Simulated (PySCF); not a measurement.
# OH (doublet): what the fields show

```xyz
2

H     0.0000    0.0000   -0.9134
O     0.0000    0.0000    0.0576
```

The calculation used PBE0/pcseg-2, non-relativistic, at a bond length of 0.971 Å in PySCF.

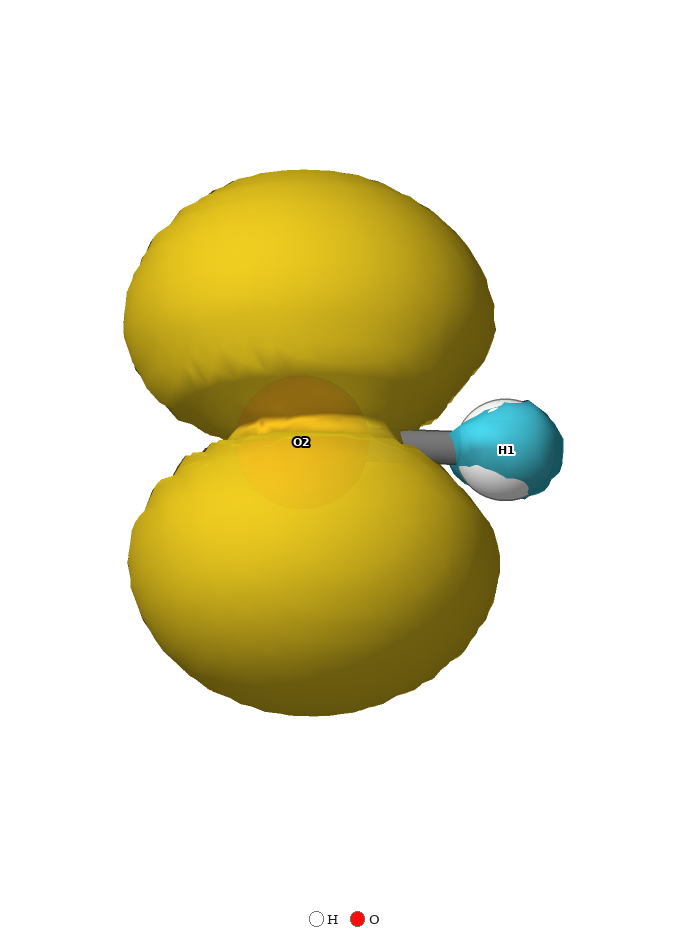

Figure 1. Isosurfaces of the spin density at +0.03 (yellow) and −0.03 e/Å³ (cyan), seen from one side.

> Describe the spin distribution.

The unpaired spin (1 electron) lies mostly on O2 (about 1.0), in electrons by Hirshfeld's partition.

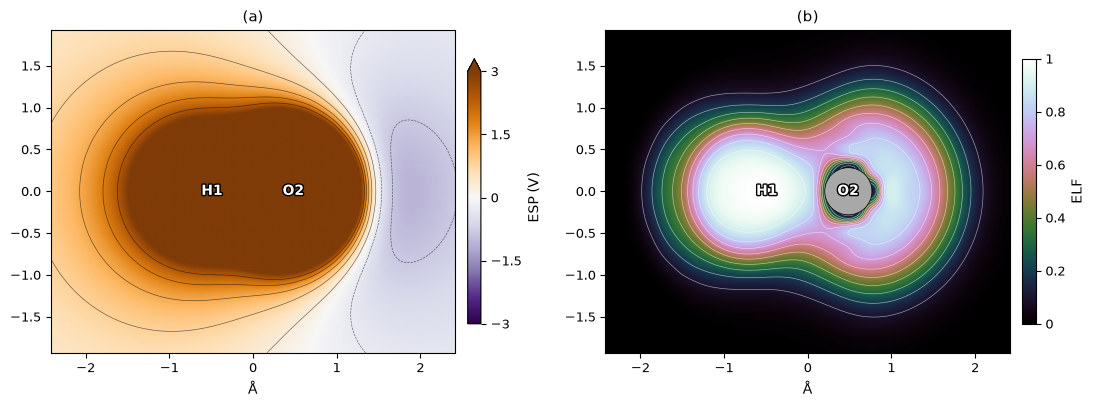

Figure 2. (a) electrostatic potential; (b) electron localisation function on a plane that holds the molecular axis. Grey discs cover the atomic cores in the ELF map.

> Describe what can be read from this map.

The plane passes through H and O nuclei. O–H (0.97 Å): the ELF climbs to about 1 towards the hydrogen, as it does in any bond to H (an ordinary covalent bond to hydrogen). The ELF also peaks beside O2, away from the bonds: non-bonding electrons, paired or unpaired. In this plane, outside the dense part of the molecule, the potential is most negative (−1.1 V) near O2.

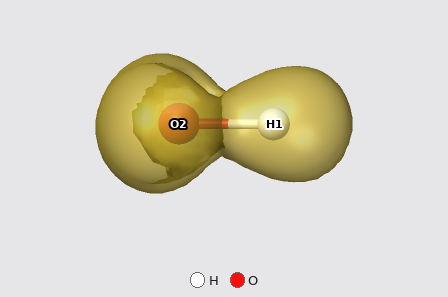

Figure 3. Isosurface of the electron localisation function at 0.8 (yellow), seen from one side. Only the valence region is drawn (cores and ρ < 0.01 e/Å³ removed).

> Identify the bonds, lone pairs and shells in this picture.

The surface consists of one joined region spread over several atoms (H, O), in which their bonds and any lone pairs are merged.

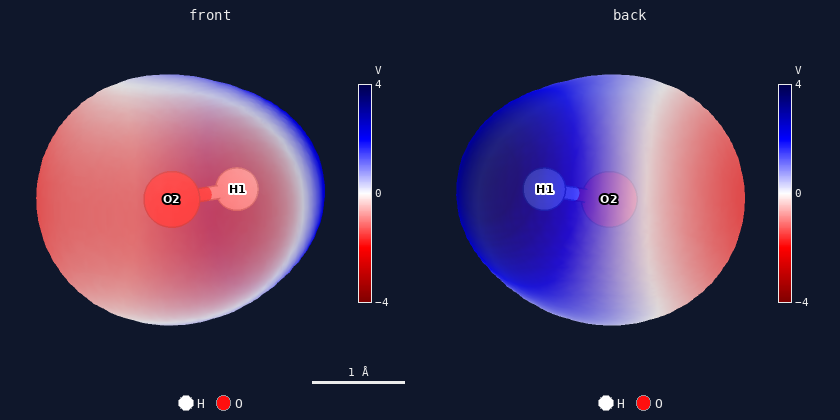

Figure 4. The electrostatic potential painted on the density surface at 0.004 e/bohr³, seen from the front and from behind; red is negative and blue positive.

> Describe the electrostatic potential map.

The most negative region (about −1.3 V) lies over O2, the most positive (about +3.6 V) over H1. O2 is a likely acceptor of a hydrogen bond.
